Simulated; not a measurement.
# Leakage through LiH between Cr(100) and Cr(100): one more thickness

The current through thinner LiH barriers is known. What leaks through 5 layers at 0.25 V?

Set-up. Plane waves with PAW datasets, PBE; a slab with two metal leads whose outer parts are reservoirs, with density and current solved under bias (Landauer, 300 K). The LiH is strained to the lead's lattice, the interfaces are relaxed in a short slab (PBE+D3(BJ)), and bulk layers are laid on.

The runs, with one result withheld:

| layers of LiH | cell length (Å) | drop between the leads' cuts at 0.25 V (V) | current density at 0.25 V (A/m²) |
| --- | --- | --- | --- |
| 1 | 58.82 | 0.223 | 2.33×10¹³ |
| 2 | 60.69 | 0.245 | 3.14×10¹² |
| 3 | 62.60 | 0.248 | 7.17×10¹¹ |
| 4 | 64.53 | 0.249 | 2.25×10¹¹ |
| 5 | 66.45 | 0.249 | ? |

**Fit on the rows shown.**

Deep in a barrier the current should fall by a fixed factor for each layer; the steps shown give 7.4, 4.4 and 3.2 per layer. A straight line through ln J for 2, 3 and 4 layers has the slope −1.318 per layer, a factor of 3.7; with about 1.92 Å per layer that is β = 0.69 Å⁻¹. Then J = exp(31.358 − 1.318 × 5). Predicted: 5.70×10¹⁰ A/m².

**The withheld run.**

8.61×10¹⁰ A/m², so the prediction is 34 % too low. From 4 to 5 layers the current falls by 2.6 per layer, against the fitted 3.7. The steps are uneven, so one factor describes this series only roughly.

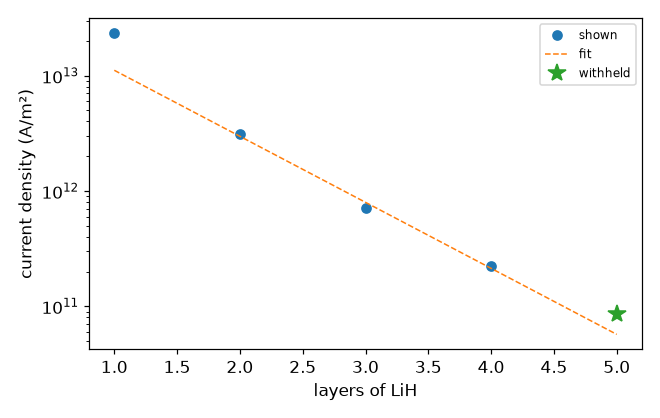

Current density against thickness.

Caveats: On every other k-point the currents of these runs, at any bias, move by up to 39 %. A semilocal functional makes the barrier's gap too small; each thickness has its own relaxed interfaces. Cr ran without spin polarisation, though it orders magnetically. At 4 and 5 layers the conductance at 0 V times the bias is 1.8 and 1.9 times the current, a sign of narrow levels at zero bias or of coarse sampling.

Wall times in the study that this comes from, which may hold more runs than are used here (cutoff 420 eV), on shared hosts:

| run | level | formula | atoms | k-mesh | hardware | wall time |
| --- | --- | --- | --- | --- | --- | --- |
| relaxation of atoms | PBE+D3(BJ) | LiCr8H | 10 | 9×9×1 | 4 threads of Arm Neoverse V1 | 58 s |
| SCF and current under bias | PBE | LiCr31H | 33 | 7×7×1 | 4 threads of Arm Neoverse V1 | 31 min |
| relaxation of atoms | PBE+D3(BJ) | LiCr4H | 12 | 9×9×1 | 4 threads of Arm Neoverse V1 | 82 s |
| SCF and current under bias | PBE | Li2Cr31H2 | 35 | 7×7×1 | 4 threads of Arm Neoverse V1 | 35 min |
| relaxation of atoms | PBE+D3(BJ) | LiCr2H | 16 | 9×9×1 | 4 threads of Intel Xeon Platinum 8259CL at 2.50GHz (Skylake/Cascade Lake) | 81 s |
| SCF and current under bias | PBE | Li4Cr31H4 | 39 | 7×7×1 | 4 threads of Intel Xeon Platinum 8259CL at 2.50GHz (Skylake/Cascade Lake) | 22 min |
| relaxation of atoms | PBE+D3(BJ) | Li5Cr8H5 | 18 | 9×9×1 | 4 threads of Intel Xeon Platinum 8488C (Sapphire Rapids) | 1.9 min |
| SCF and current under bias | PBE | Li5Cr31H5 | 41 | 7×7×1 | 4 threads of Intel Xeon Platinum 8488C (Sapphire Rapids) | 24 min |
| relaxation of atoms | PBE+D3(BJ) | Li3Cr8H3 | 14 | 9×9×1 | 4 threads of Arm Neoverse V1 | 1.7 min |
| SCF and current under bias | PBE | Li3Cr31H3 | 37 | 7×7×1 | 4 threads of Arm Neoverse V1 | 32 min |
